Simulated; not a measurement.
# Layer-resolved density of states of Li/Ni(100)

The density of states of Li/Ni(100), projected onto the atoms of each layer (PBE, 6 × 6 k-points in the plane). Symbols along the top name the layers, the dashed line is the Fermi level. The brightest or darkest 1 % of values share one colour.

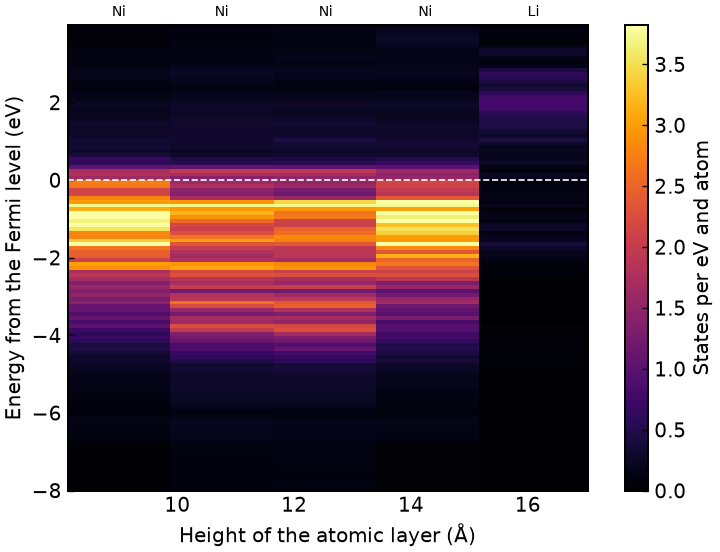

Within 1 eV of the Fermi level the Ni layer at 9.0 Å has the most states, 2.02 per eV and atom, and the Li layer at 16.1 Å (one atom a cell, where full layers have four) the fewest, 0.17. There is one Li atom to 24.8 Å² of surface. Li sits on the upper face alone, in hollows; whether it would rather sit elsewhere isn't told here. The lower face is bare.

Values given without a source come from calculations.

Measured cost: 8.2 min on 4 threads of Arm Neoverse V1, shared host (relaxation of atoms and DOS, PBE, spin-polarised, LiNi16, 17 atoms, k-mesh 6×6×1, cutoff 420 eV).
